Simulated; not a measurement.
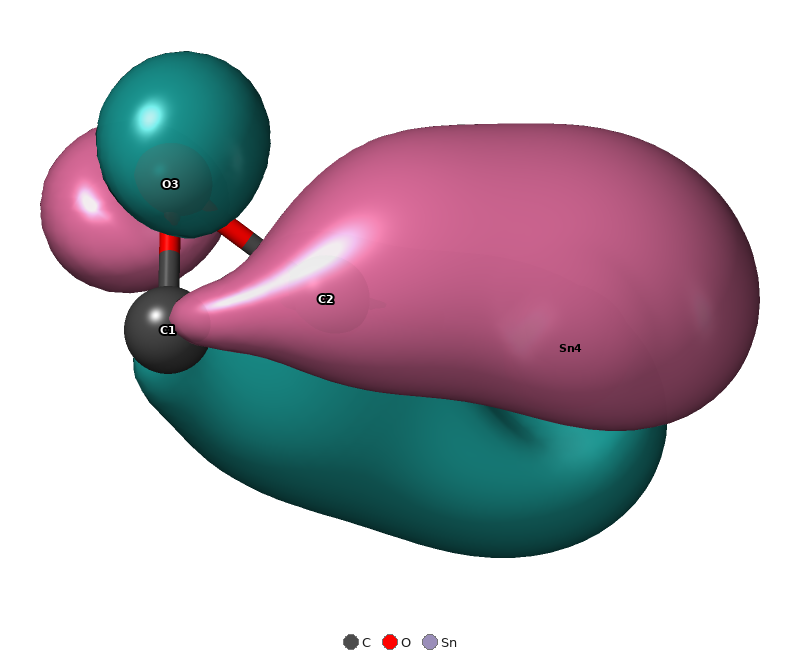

The picture shows: C₂OSn. One frontier orbital at ±0.1 Å⁻³ᐟ² (teal and pink are the two phases), seen at an oblique angle.

Geometry: B3LYP-D3(BJ)/def2-SVP; core potentials replace the inner electrons of Sn.

These are results of an electronic-structure code, isolated molecule in a Gaussian basis; Kohn-Sham density functional theory, functional PBE0, not measurements.

### Which orbital is it: HOMO or LUMO?

The HOMO, at −5.97 eV. Its weight (Hirshfeld) is mainly on Sn4 (about 45 %), C2 (about 35 %) and O3 (about 15 %); it changes sign across the molecular plane (π type); π-bonding across C2–Sn4; π-antibonding (a node) across C2–O3.

Timing: the run behind this (4 atoms in its input) took 6.3 s (wall time) on one thread of Arm Neoverse V1. The host was shared with other jobs. The program was a development build.
